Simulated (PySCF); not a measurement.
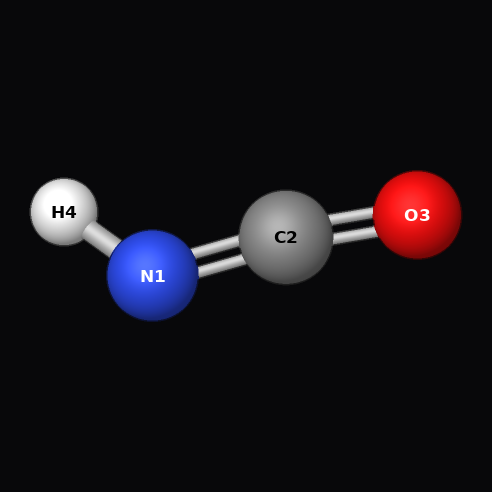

The questions are on Hirshfeld charges. The geometry was computed by an optimisation with PBE0-D3(BJ)/def2-TZVP. No frequency run is at hand to confirm it as a minimum. Properties computed with PBE0/pcSseg-2, gas phase (PySCF 2.14.0).

Give the Hirshfeld charges atom by atom.

```csv
atom,value (e)
N1,−0.23
C2,0.26
O3,−0.18
H4,0.16
```

Time and hardware: the PBE0/pcSseg-2 NMR shielding run behind this (4 atoms in its input) needed 7.5 s of wall time on one thread of Arm Neoverse N1, with a peak memory of 0.42 GiB. The host was shared with other jobs.
